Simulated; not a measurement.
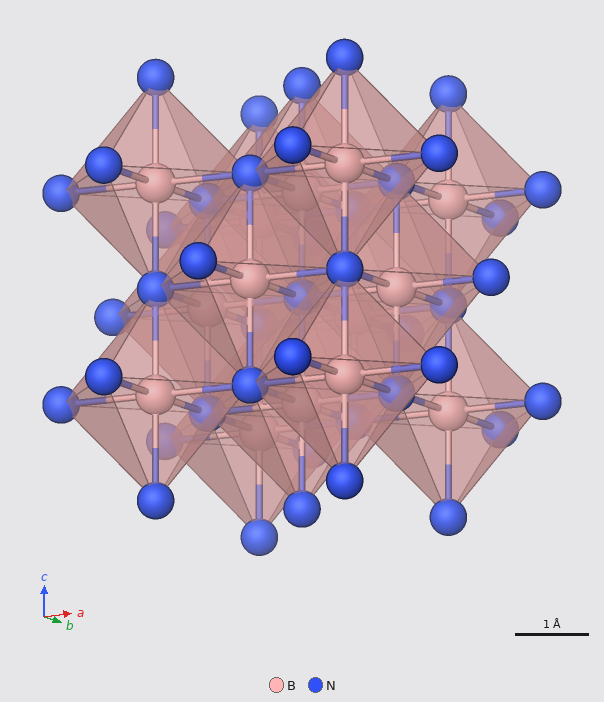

Fig. 1: The structure as given in the input (polyhedral view of the cell 4 times as large as that of the calculation, set on its symmetry axes, seen at an oblique angle; polyhedra are completed across the faces of the cell).

## BN: single-point calculation

- system: BN (2 atoms in the cell)
- method: DFT, PBE, PAW with the program's default frozen-core files, scalar-relativistic, no spin polarisation

Its volume is 0.62 times that of the source entry. It belongs to a series of runs on one base structure; here: volume scaled by 0.62, to set the pressure.

## The input
```yaml
crystal:
  lattice:
    - [0.0, 1.4937101553, 1.4937101553]
    - [1.4937101553, 0.0, 1.4937101553]
    - [1.4937101553, 1.4937101553, 0.0]
  atoms:
    - { symbol: B, position: [0.0, 0.0, 0.0] }
    - { symbol: "N", position: [0.5, 0.5, 0.5] }
kpoints:
  mp_grid: { grid: [18, 18, 18] }
scf:
  occupations: { method: fermi_dirac, width: 0.08 }
hamiltonian:
  xc: pbe
  pseudopotentials: { kind: paw }
output:
  forces: true
  stress: true
  eigenvalues: true
  write_density: true
  write_potential: true
  elf: true
  volumetric_format: npy
```

Command:
```bash
dft run input.yaml --threads 1 --pin off --max-ram 3584MiB --backend cpu --events-out ev --progress --plain --runs-dir out
```

## The program's output
```
Engine: dft, x86_64-unknown-linux-gnu
Pseudopotentials: kind: paw
Pseudopotential: B, paw, valence charge 3, recommended cutoff 420 eV (normal), B.paw
Pseudopotential: N, paw, valence charge 5, recommended cutoff 420 eV (normal), N.paw
Functional definition: PBE
  parameter kappa = 0.804
  parameter beta = 0.06672455060314922
  exchange = pbe_x(kappa = kappa, mu = beta*pi^2/3)
  correlation = pbe_c(beta = beta)
Crystal: 2 atoms, lattice volume = 6.665 Å³
Basis set: ecut = 420 eV, 137 PW (Γ), exchange–correlation on 30×30×30 points (8 copies of the dense FFT grid, shifted against one another)
Bands: 8, of which v1, the nominal top of the filled ones, is band 4 counted from 1 (3 counted from 0)
Symmetry: 48 space group operations
Space group: Fm-3m (ITA 225), of the structure as read, at distance tolerance 1.9e-5 Å
k-points: 195 of 5832
Non-local potential: B, projectors of the file, l = 0: 2, l = 1: 2, l = 2: 1
Non-local potential: N, projectors of the file, l = 0: 2, l = 1: 2, l = 2: 1
PAW form: soft (Blöchl's): semilocal exchange-correlation on the pseudo side does not see the compensation charge
PAW one-centre angular grid: B, 110 points (default); XC on 64 Gauss nodes
PAW one-centre angular grid: N, 110 points (default); XC on 64 Gauss nodes
Initial density: superposition of atomic densities (neutral atoms: chi_scale 0, normalization atom), corrected by the library's trained network
Initial wavefunctions: pseudopotential atomic-orbital guess
Functional: x = pbe(κ = 0.804, μ = 0.2195149727645171), c = pbe(β = 0.06672455060314922)
SCF iter   1: F=—  HF=-534.946843 eV  |F-HF|=—  |Δ(HF+E_count)|=         —  Δρ=6.09e-2  dr2=1.55e-1  ethr=1.77e-3  ⟨swp⟩=4.1  Hψ=10037  notcnv=0
preconditioner: auto → none  [insulator: Δε(μ)=5.842 eV  Ē_g=27.033 eV  σ=0.080 eV  W_gap=1.00  n_scr=0 (ndim 8)  ℏωp=40.7 eV  f_vac=0.000  D(μ)=0.00/eV (n_scr^D=0)  ε∞_Penn≈3.3]
SCF iter   2: F=—  HF=-534.894709 eV  |F-HF|=—  |Δ(HF+E_count)|=   5.21e-2  Δρ=2.15e-2  dr2=1.47e-2  ethr=1.77e-3  ⟨swp⟩=2.0  Hψ=3900  notcnv=0
SCF iter   3: F=—  HF=-534.891393 eV  |F-HF|=—  |Δ(HF+E_count)|=   3.32e-3  Δρ=6.52e-3  dr2=1.45e-3  ethr=1.83e-4  ⟨swp⟩=2.0  Hψ=2282  notcnv=0
SCF iter   4: F=—  HF=-534.891090 eV  |F-HF|=—  |Δ(HF+E_count)|=   3.02e-4  Δρ=3.73e-4  dr2=3.07e-6  ethr=1.81e-5  ⟨swp⟩=1.6  Hψ=1946  notcnv=0
SCF iter   5: F=—  HF=-534.891096 eV  |F-HF|=—  |Δ(HF+E_count)|=   5.46e-6  Δρ=6.74e-5  dr2=1.42e-7  ethr=3.84e-8  ⟨swp⟩=2.3  Hψ=2305  notcnv=0
SCF iter   6: F=-534.891096 eV  HF=-534.891096 eV  |F-HF|=3.39e-11  |Δ(HF+E_count)|=   4.99e-8  Δρ=4.58e-6  dr2=3.99e-10  ethr=1.25e-9  ⟨swp⟩=8.5  Hψ=9985  notcnv=0
SCF 1 converged in 6 iterations: F = -534.891096 eV  dr2 = 3.99e-10
  greatest PAW one-centre occupation: 0.839 electrons in one spin orbital (limit 2), on the N atom at site 1 (counted from 0), in its partial waves of l = 0
```

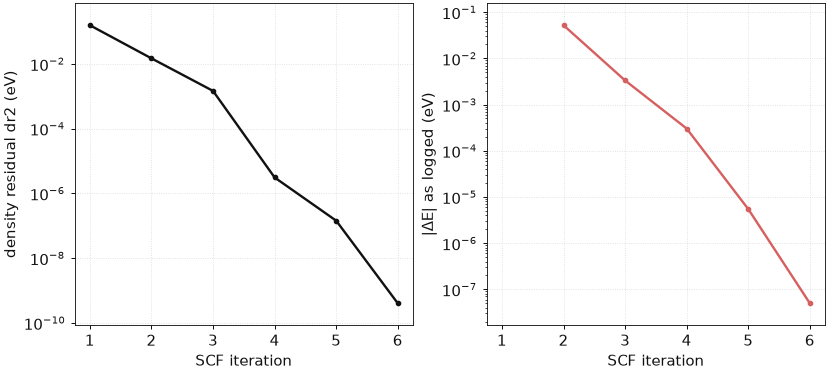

Fig. 2: Convergence of the self-consistent field: density residual dr2 and size of the energy change against the SCF iteration. The residual falls at every step.

```
SCF converged after 6 iterations
Free energy (F): -534.891096 eV
Harris-Foulkes:  -534.891096 eV  (|F-HF|=3.39e-11)
Internal energy: -534.891096 eV  (E = F + TS)
E sigma→0 (E₀):  -534.891096 eV
Fermi energy:    27.853084 eV
--- Per-component energies (eV) ---
  E_band       = 103.953343
  E_kinetic    = 219.456838
  E_local      = -76.826268  (includes V_loc(G=0)·N_el)
  E_nonlocal   = 61.279143
  E_hartree    = 26.153804
  E_xc         = -101.283215
  E_vxc        = -126.701735  (∫ρ·V_xc dr)
  E_paw        = -209.191403  (= ΣΔE_a)
  E_vpaw       = -25.562219  (= ΣTr[D̂ρ^β])
  E_aug_tail   = 0.000115  (compensation charges beyond the density's cutoff)
  E_ewald      = -454.480110
  E_smearing   = -0.000000  (= −TS)
  E_closure    = -0.000000  (closes the sum)
  Σ components = -534.891096   (vs F -534.891096, Δ=0.00e0)
--- Forces (eV/Å), atoms counted from 1 ---
  atom   1  B     -0.00000000     0.00000000     0.00000000
  atom   2  N      0.00000000    -0.00000000     0.00000000
  max |Σ_I F_I| component: 6.84e-30 eV/Å
--- Stress (GPa, compression-positive) ---
      443.610953      -0.000000       0.000000
        0.000000     443.610953       0.000000
        0.000000      -0.000000     443.610953
  P = ⅓ Tr σ = 443.6110 GPa (4436.110 kbar)
--- Band table (eV; the first three rows and the last of 195) ---
  k-point 0: bands = ["-5.0437", "23.8714", "23.8714", "23.8714", "42.5957", "42.5957", "42.5957", "46.4937"]
  k-point 1: bands = ["-4.9278", "23.3651", "23.8449", "23.8449", "41.9892", "41.9892", "42.3053", "46.1124"]
  k-point 2: bands = ["-4.5805", "21.9508", "23.7769", "23.7769", "40.5161", "40.5161", "41.5140", "45.8221"]
  k-point 194: bands = ["8.3306", "9.3925", "10.8792", "15.7526", "36.2025", "38.8442", "43.3683", "46.5025"]
```

## File v_z.tsv
```
# z_ang	v_es[eV]	v_tot[eV]
# format = dft-planar-average/11
# xc	pbe
# density_cutoff_ev	1680
# datasets	B=:simpson_from_first_knot:soft	N=:simpson_from_first_knot:soft
# lattice	0.000000000	1.493710155	1.493710155
# lattice	1.493710155	0.000000000	1.493710155
# lattice	1.493710155	1.493710155	0.000000000
# sites	2
# site	5	0.000000000	0.000000000	0.000000000
# site	7	1.493710155	1.493710155	1.493710155
0.000000	2.929393e0	-1.191444e1
0.140828	3.339181e0	-1.164006e1
0.281657	4.005970e0	-1.134192e1
0.422485	4.435746e0	-1.140077e1
0.563313	4.534643e0	-1.177435e1
0.704142	4.195869e0	-1.248024e1
0.844970	3.480423e0	-1.341642e1
0.985798	2.812609e0	-1.417032e1
1.126627	2.812609e0	-1.417032e1
1.267455	3.480423e0	-1.341642e1
1.408283	4.195869e0	-1.248024e1
1.549112	4.534643e0	-1.177435e1
1.689940	4.435746e0	-1.140077e1
1.830768	4.005970e0	-1.134192e1
1.971597	3.339181e0	-1.164006e1
```

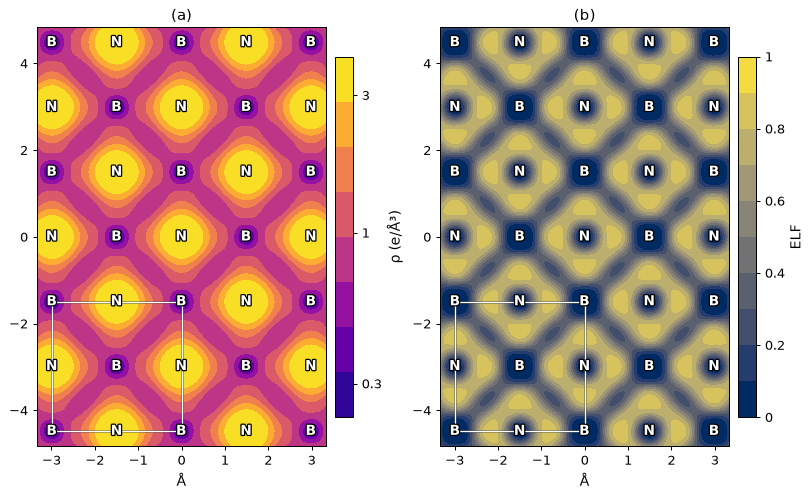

Fig. 3: (a) valence pseudo-density; (b) ELF on the (001) plane of the conventional cell. Atoms in the plane: B and N. Away from the nuclei the density in this plane falls to 0.69 e/Å³ at its lowest. Core electrons are frozen (PAW), so the fields are smoothed inside the atomic spheres.

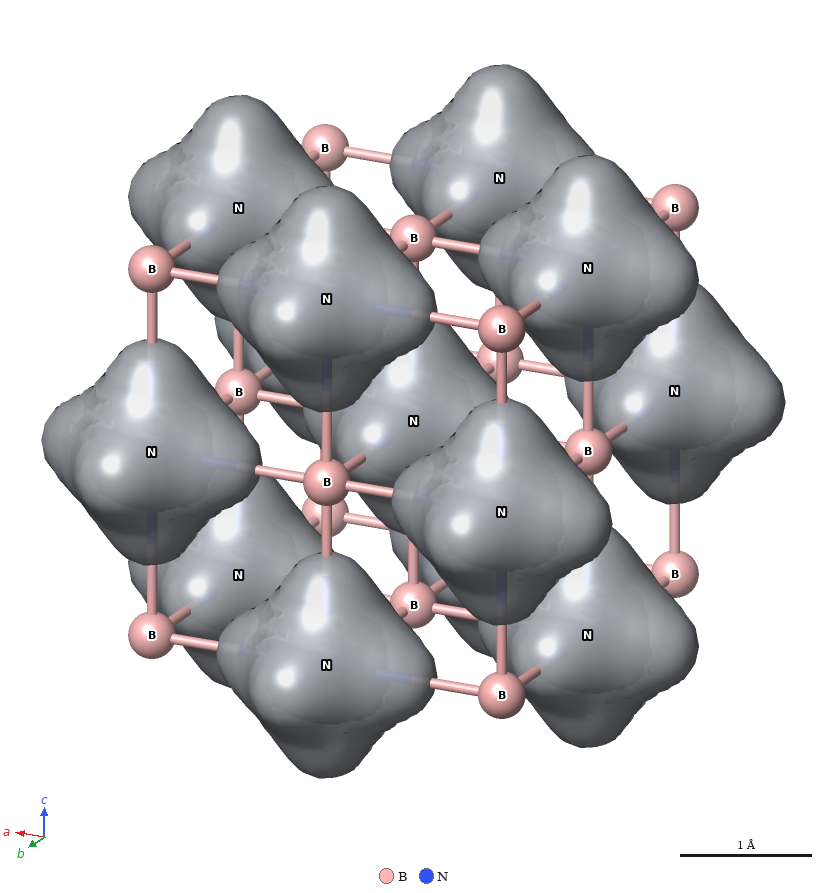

Fig. 4: Isosurface of the electron localisation function at 0.7 (grey), seen at an oblique angle. Core shells and regions of very low density are left out. Sticks mark near contacts. The outline is the cell set on symmetry axes.

## Key numbers

```tsv
quantity	value
outcome	converged
space group (tolerance 0.01 Å)	Fm-3m (225)
electrons treated	8
free energy	−534.8911 eV
Fermi energy	27.853 eV
gap on the k-point mesh	5.38 eV
pressure	443.61 GPa
largest force (length of the vector)	under 0.001 eV/Å
hardware	1 thread of Intel Xeon (Sapphire Rapids), 64 GiB of memory available, shared host
wall time	1.9 s
peak memory	0.32 GiB
```

## Remarks

The cell is under a pressure of 444 GPa at this level, so it is not at its equilibrium volume.
